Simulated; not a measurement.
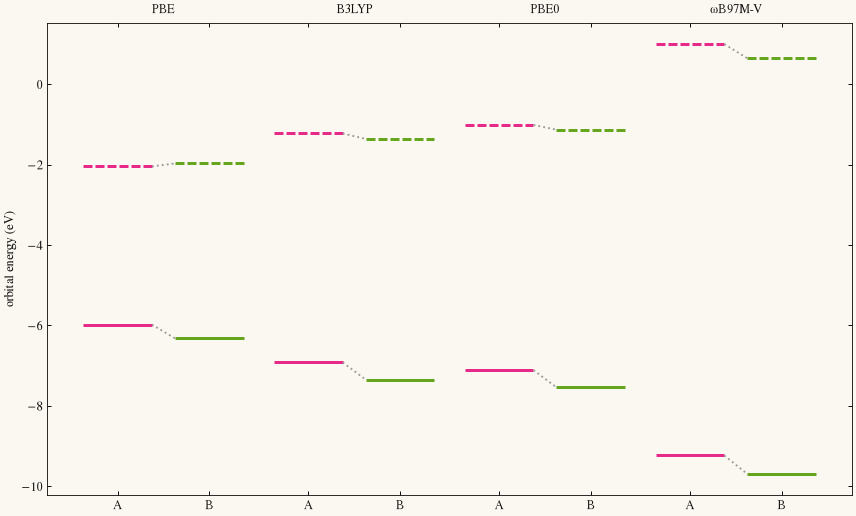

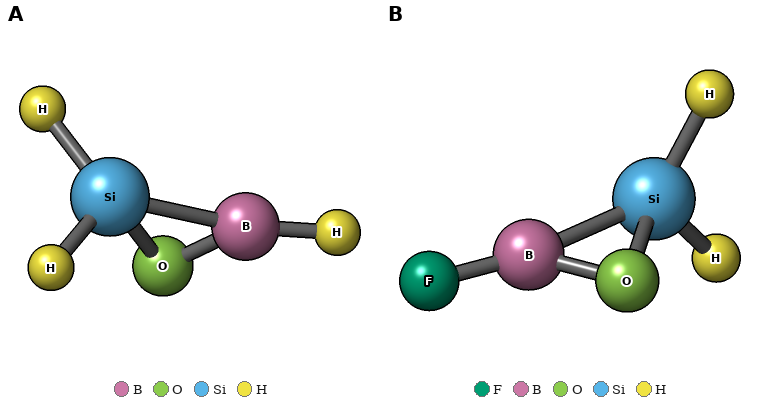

One change: A, BSiH₃O (SMILES B1O[SiH2]1), becomes B, BSiH₂OF (SMILES FB1O[SiH2]1). H on B is replaced by F. HOMO (solid) and LUMO (dashed) computed in def2-TZVPP at PBE0-D4/def2-TZVP geometries, both minima by their frequencies, gas phase. Empty levels above zero depend strongly on the basis.

**What does the change do to HOMO and LUMO?**

PBE: the HOMO falls by 0.34 eV, the LUMO rises by 0.07 eV, and the separation goes from 3.94 to 4.35 eV. B3LYP: the HOMO falls by 0.43 eV, the LUMO falls by 0.14 eV, and the separation goes from 5.69 to 5.99 eV. PBE0: the HOMO falls by 0.43 eV, the LUMO falls by 0.12 eV, and the separation goes from 6.10 to 6.41 eV. ωB97M-V: the HOMO falls by 0.46 eV, the LUMO falls by 0.35 eV, and the separation goes from 10.24 to 10.34 eV.

**Do the functionals agree on the effect?**

Not on every direction; the HOMO shift lies between −0.46 and −0.34 eV and the LUMO shift between −0.35 and 0.07 eV, while the separations themselves differ by up to 6.3 eV between functionals.
